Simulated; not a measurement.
# C₃H₃FNa (charge +1): what the fields show

```xyz
8

C    -0.3774    2.0785   -2.1402
C    -0.5919    1.4110   -1.0351
C    -0.8382    0.7115    0.0333
F    -0.2647    1.0911    1.2682
Na    0.7554    1.9650    2.8810
H    -1.0321    2.9047   -2.4424
H     0.4590    1.8275   -2.8035
H    -1.4519   -0.1804    0.1586
```

Geometry: B3LYP-D3(BJ)/def2-SVP.

Computed with isolated molecule in a Gaussian basis; Kohn-Sham density functional theory, functional PBE0.

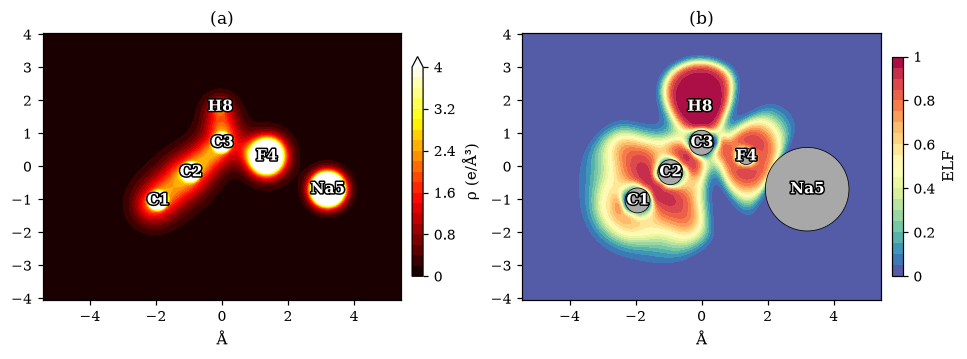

Figure 1. (a) electron density; (b) ELF on the plane of atoms C3, F4 and Na5. Grey discs cover the atomic cores in the ELF map.

Question: Describe what can be read from this map.

Answer: The plane passes through C, F, Na and H nuclei. C–C (1.30 Å): the density is about 2.5 e/Å³ at the midpoint; the ELF peaks at about 0.90 between the atoms: a multiple bond. C–F (1.41 Å): ρ is about 1.9 e/Å³ halfway, with its minimum of 1.4 e/Å³ about 0.5 Å from C; the ELF peaks at about 0.85 between the atoms (a polar covalent bond). Na–F (2.10 Å): ρ at the midpoint is about 0.2 e/Å³; the ELF is about 0.05 at the midpoint (a largely ionic contact). C–H (1.09 Å): ρ at the midpoint is about 2.1 e/Å³; the ELF climbs to about 1 towards the hydrogen, as it does in any bond to H; a covalent bond by its length.

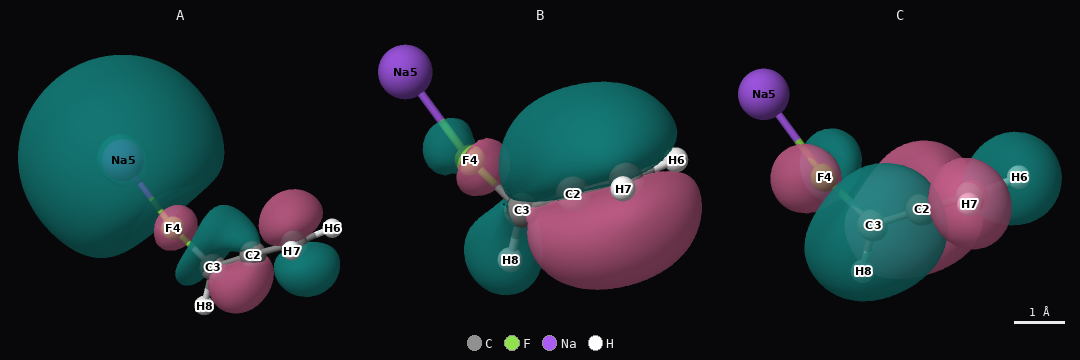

Figure 2. Three frontier orbitals at ±0.06 Å⁻³ᐟ² (teal and pink are the two phases), in no order.

Question: Which picture is the HOMO−1, the HOMO and the LUMO?

Answer: B is the HOMO−1 (−12.19 eV). It lies mainly on C2 (about 40 %), C1 (about 40 %) and C3 (about 5 %); π-bonding across C2–C1. C is the HOMO (−11.56 eV). It lies mainly on C3 (about 40 %), C2 (about 30 %), F4 (about 10 %) and C1 (about 5 %); π-bonding across C3–C2. A is the LUMO (−5.55 eV). It lies mainly on Na5 (about 80 %).

Question: What is the HOMO–LUMO gap?

Answer: 6.01 eV between the orbital energies.

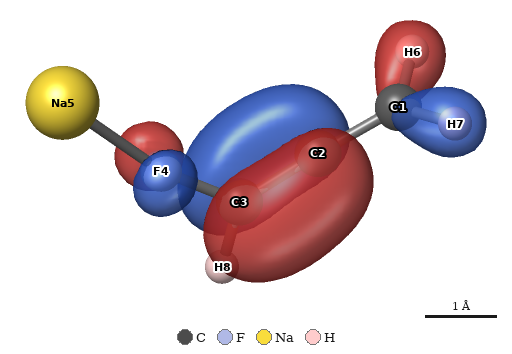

Figure 3. One frontier orbital at ±0.15 Å⁻³ᐟ² (red and blue are the two phases), seen at a tilt.

Question: Which orbital is it: HOMO or LUMO?

Answer: The HOMO, at −11.56 eV. By Hirshfeld shares it lies mainly on C3 (about 40 %), C2 (about 30 %), F4 (about 10 %) and C1 (about 5 %); π-bonding across C3–C2.

Time and hardware: the run behind this (8 atoms in its input) took 11 s on one thread of Arm Neoverse V1. Launch command: `dft run input.yaml --threads 1 --pin off --max-ram 2610MiB --events-out events.jsonl --progress --plain --runs-dir runs`. The host was shared, so the time is rough. The program was a development build.
